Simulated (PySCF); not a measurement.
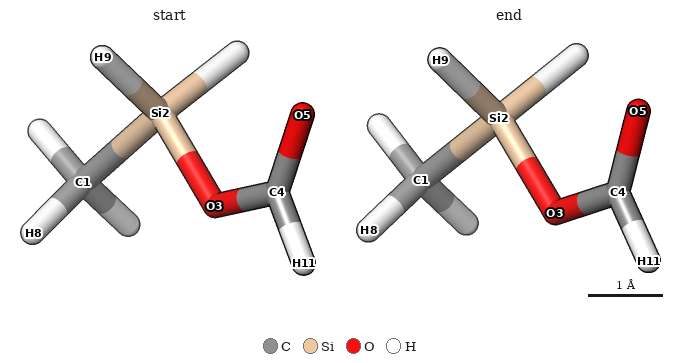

The structure of C$_{2}$H$_{6}$O$_{2}$Si before (left) and after (right) a relaxation, at one scale.

The picture is a stick view, seen from a free direction.

The start comes from GFN2-xTB.

Computed with PBE0-D3(BJ)/def2-SVP geometry optimisation, gas phase in PySCF. 

Q: Summarise the run.

A: The atom that moves furthest after the best rigid fit is an H atom (0.11 Å). By element the largest moves are H 0.11 Å, O 0.10 Å, Si 0.06 Å, C 0.03 Å. Near-neighbour distances that change, for instance: O–Si 1.679 → 1.727 Å, C–Si 1.890 → 1.861 Å, H–Si 1.460 → 1.488 Å, C–O 1.307 → 1.327 Å. Among the angles between lasting bonds that change: Si–O–C 123.1° → 119.3°, C–Si–O 101.3° → 104.1°. After 6 geometry steps the energy has fallen by 0.096 eV. The run took of the order of 23 core-seconds on a shared host.
